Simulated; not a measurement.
**Single-point calculation, with input and output: WSe2**

The run: single-point calculation of WSe2 (slab, 6 atoms in the cell). Method and program: DFT, PBE, dispersion d3bj, plane waves, PAW.

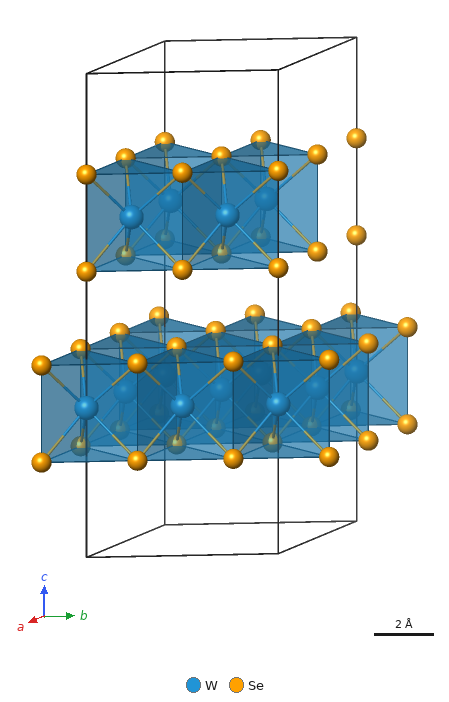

Fig. 1: The structure as given in the input (polyhedral view of the 2 × 2 repeat of the cell, with the vacuum cut short, seen slightly off an axis; polyhedra are completed across the faces of the cell). An atom can appear more than once, as a periodic image.

## Input
```yaml
crystal:
  lattice:
    - [3.2856889186, 0.0, 0.0]
    - [-1.6428444593, 2.8454900724, 0.0]
    - [0.0, 0.0, 46.075649408]
  atoms:
    - { symbol: W, position: [0.0, 0.0, 0.4304839834], spin: 2.0 }
    - { symbol: Se, position: [0.3333333333, 0.6666666667, 0.4670088138] }
    - { symbol: Se, position: [0.3333333333, 0.6666666667, 0.3939440295] }
    - { symbol: W, position: [0.6666666667, 0.3333333333, 0.5694971628] }
    - { symbol: Se, position: [0.0, 0.0, 0.6060559776] }
    - { symbol: Se, position: [0.0, 0.0, 0.533010033] }
  periodic: [true, true, false]
basis:
  ecutwfc: 420
kpoints:
  mp_grid: { grid: [12, 12, 1] }
hamiltonian:
  xc: pbe
  dispersion: d3bj
scf:
  occupations: { method: gaussian, width: 0.02 }
  max_iter: 100
output:
  forces: true
  eigenvalues: true
  stress: true
```

Command:
```bash
dft run input.yaml --threads 2 --pin off --max-ram 5120MiB --backend cpu --events-out ev --progress --plain --runs-dir out
```

## Log
```
Error: inconsistent input (magnetization.spin_polarized): false but per-atom `spin:`, `per_species`, `initial_magnetization`, `magnetic_field`, or `spin_locking` is set
```

## What the run reported

```csv
quantity,value
outcome,refused by the program
hardware,"2 threads of Arm Neoverse V1, 24 GiB of memory available, shared host"
```

## Diagnosis

This input holds a deliberate fault: a moment without spin polarisation (`magnetization` and `crystal.atoms[0].spin`). The program refused the input: “inconsistent input (magnetization.spin_polarized): false but per-atom `spin:`, `per_species`, `initial_magnetization`, `magnetic_field`, or `spin_locking` is set”

The run behind this (6 atoms in its input) lasted 0.03 s of wall time on 2 threads of Arm Neoverse V1. The machine was shared, and the program was a development build.
